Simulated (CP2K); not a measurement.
# C2H5ClSi (SMILES ClC1C[SiH2]1): GFN2-xTB

Aim: the energy change on altering one bond length of C2H5ClSi at GFN2-xTB, from 2 runs. 

Program for the calculation: CP2K 2026.2.

1 further run of the same task is left out (set aside as unsound or not needed).

### 1 The structure to begin with

C2H5ClSi has 9 atoms, charge 0, and is taken as a singlet. As SMILES, `ClC1C[SiH2]1`. The coordinates come from a PBE0-D4/def2-TZVP relaxation.

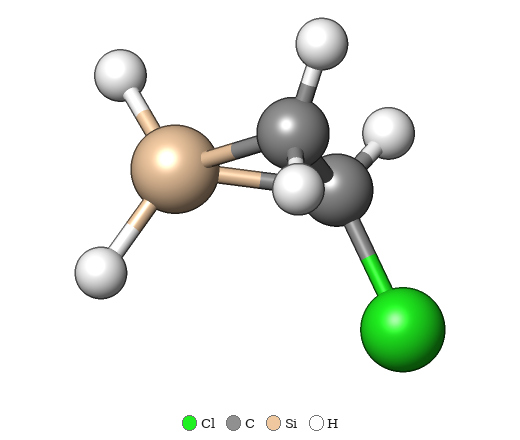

Viewed from a chosen angle; chlorine green, carbon grey, silicon light orange, hydrogen white.

### 2 A single-point energy at GFN2-xTB

The input, molecule.xyz:

```xyz
9

Cl    -0.610200    -0.416600    -2.254300
C     -0.442600     0.373500    -0.689900
C      0.930400     0.305100    -0.014300
Si    -0.417500    -0.575100     0.903900
H     -0.899600     1.356600    -0.714500
H      1.659300    -0.322300    -0.518200
H      1.345700     1.248900     0.324100
H     -0.452800    -2.048100     0.838700
H     -1.023900     0.031800     2.107300
```

The input, mol.inp:

```
&GLOBAL
    PROJECT mol
    RUN_TYPE ENERGY
    PRINT_LEVEL MEDIUM
&END

&FORCE_EVAL
    METHOD Quickstep
    &DFT
        &QS
            METHOD XTB
            EPS_DEFAULT 1.0E-10
            &XTB
                GFN_TYPE TBLITE
                &TBLITE
                    METHOD GFN2
                &END
                CHECK_ATOMIC_CHARGES F
            &END
        &END
        &POISSON
            PERIODIC NONE
            POISSON_SOLVER ANALYTIC
        &END
        # self-consistent field
        &SCF
            SCF_GUESS ATOMIC
            EPS_SCF 1.0E-06
            MAX_SCF 150
            ADDED_MOS 4
            &DIAGONALIZATION
                ALGORITHM STANDARD
            &END
            &MIXING
                METHOD DIRECT_P_MIXING
                ALPHA 0.4
            &END
            &SMEAR ON
                METHOD FERMI_DIRAC
                ELECTRONIC_TEMPERATURE [K] 300
            &END
        &END
        # extra output
        &PRINT
            &MOMENTS
                PERIODIC F
                REFERENCE COM
                MAX_MOMENT 1
            &END
            &MO ON
                ENERGIES T
                OCCUPATION_NUMBERS T
                NDIGITS 6
                &EACH
                    QS_SCF 0
                &END
                ADD_LAST NUMERIC
            &END
            &HIRSHFELD OFF
            &END
        &END
    &END
    &SUBSYS
        # vacuum box
        &CELL
            ABC 12.7 13.4 14.4
            PERIODIC NONE
        &END
        &TOPOLOGY
            COORD_FILE_NAME molecule.xyz
            COORD_FILE_FORMAT XYZ
            &CENTER_COORDINATES
            &END
        &END
    &END
&END
```

Command:

```
$ OMP_NUM_THREADS=1 cp2k.psmp -i mol.inp -o mol.out
```

The program printed:

```text
CP2K| version string:                                       CP2K version 2026.2
[...]
 GLOBAL| Method name                                                        CP2K
[...]
 GLOBAL| Run type                                                         ENERGY
[...]
                             - Atoms:                                          9
[...]
                             - Spherical basis functions:                     31
[...]
 Number of electrons:                                                         24
[...]
  *** SCF run converged in    23 steps ***
[...]
  Fermi energy:                                                -0.25400480309054
[...]
 TB_DIPOLE| Moment [Debye]          0.10795141      -0.10976139       3.38203986
 TB_DIPOLE| Derivative [a.u.]       0.00000000       0.00000000       0.00000000
[...]
 ENERGY| Total FORCE_EVAL ( QS ) energy [hartree]            -13.048021561323582
[...]
```

Run time: 0.22 s. Hardware: 1 thread of Arm Neoverse V2, shared host.

### 3 The distorted shape at the same level

The input, molecule.xyz:

```xyz
9

Cl    -0.473113    -0.711503    -2.246921
C     -0.305513     0.078597    -0.682521
C      1.067487     0.010197    -0.006921
Si    -0.280413    -0.870003     0.911279
H     -0.899600     1.356600    -0.714500
H      1.796387    -0.617203    -0.510821
H      1.482787     0.953997     0.331479
H     -0.315713    -2.343003     0.846079
H     -0.886813    -0.263103     2.114679
```

The input, gas.inp:

```
&GLOBAL
    PROJECT_NAME gas
    RUN_TYPE ENERGY
    PRINT_LEVEL MEDIUM
&END GLOBAL

&FORCE_EVAL
    METHOD QS
    &DFT
        &QS
            METHOD XTB
            EPS_DEFAULT 1.0E-10
            &XTB
                GFN_TYPE TBLITE
                &TBLITE
                    METHOD GFN2
                &END TBLITE
                CHECK_ATOMIC_CHARGES F
            &END XTB
        &END QS
        &POISSON
            PERIODIC NONE
            POISSON_SOLVER ANALYTIC
        &END POISSON
        &SCF
            SCF_GUESS ATOMIC
            EPS_SCF 1.0E-06
            MAX_SCF 150
            ADDED_MOS 4
            &DIAGONALIZATION
                ALGORITHM STANDARD
            &END DIAGONALIZATION
            &MIXING
                METHOD DIRECT_P_MIXING
                ALPHA 0.4
            &END MIXING
            &SMEAR ON
                METHOD FERMI_DIRAC
                ELECTRONIC_TEMPERATURE [K] 300
            &END SMEAR
        &END SCF
        &PRINT
            &MOMENTS
                PERIODIC F
                REFERENCE COM
                MAX_MOMENT 1
            &END MOMENTS
            &MO ON
                ENERGIES T
                OCCUPATION_NUMBERS T
                NDIGITS 6
                &EACH
                    QS_SCF 0
                &END EACH
                ADD_LAST NUMERIC
            &END MO
            &HIRSHFELD OFF
            &END HIRSHFELD
        &END PRINT
    &END DFT
    &SUBSYS
        &CELL
            ABC 12.7 13.7 14.4
            PERIODIC NONE
        &END CELL
        &TOPOLOGY
            COORD_FILE_NAME molecule.xyz
            COORD_FILE_FORMAT XYZ
            &CENTER_COORDINATES
            &END CENTER_COORDINATES
        &END TOPOLOGY
    &END SUBSYS
&END FORCE_EVAL
```

Command:

```
$ OMP_NUM_THREADS=1 cp2k.psmp -i gas.inp > gas.out 2>&1
```

The program printed:

```text
CP2K| version string:                                       CP2K version 2026.2
[...]
 GLOBAL| Method name                                                        CP2K
[...]
 GLOBAL| Run type                                                         ENERGY
[...]
                             - Atoms:                                          9
[...]
                             - Spherical basis functions:                     31
[...]
 Number of electrons:                                                         24
[...]
  *** SCF run converged in    24 steps ***
[...]
  Fermi energy:                                                -0.25955787446908
[...]
 TB_DIPOLE| Moment [Debye]          0.27956818      -0.45672176       3.39349524
 TB_DIPOLE| Derivative [a.u.]       0.00000000       0.00000000       0.00000000
[...]
 ENERGY| Total FORCE_EVAL ( QS ) energy [hartree]            -13.016114465850844
[...]
```

Wall time 0.24 s (1 thread of Arm Neoverse V2, shared host).

### 4 Outcome

Level: GFN2-xTB.

| quantity | value |
| --- | --- |
| first shape: total energy | -13.04802 Eh |
| first shape: dipole moment (from atomic charges alone) | 3.39 D |
| first shape: HOMO energy | -9.88 eV |
| first shape: LUMO energy | -6.02 eV |
| first shape: HOMO–LUMO gap | 3.87 eV |
| first shape: dispersion energy | -14.00 kJ/mol |
| distorted shape: total energy | -13.01611 Eh |
| distorted shape: dipole moment (from atomic charges alone) | 3.44 D |
| distorted shape: HOMO energy | -9.93 eV |
| distorted shape: LUMO energy | -6.17 eV |
| distorted shape: HOMO–LUMO gap | 3.76 eV |
| distorted shape: dispersion energy | -15.06 kJ/mol |
| energy change with the C2–H5 bond stretched from 1.084 to 1.410 Å | 0.868 eV |

**Reading.** With the C2–H5 bond stretched from 1.084 to 1.410 Å the energy rises by 0.87 eV (20.0 kcal/mol). The first shape isn't relaxed at this level, so the change isn't measured from a minimum. The dipole (first shape) comes from point charges on the atoms alone, without atomic dipoles, so it is partial. The dipole (distorted shape) comes from point charges on the atoms alone, without atomic dipoles, so it is partial.
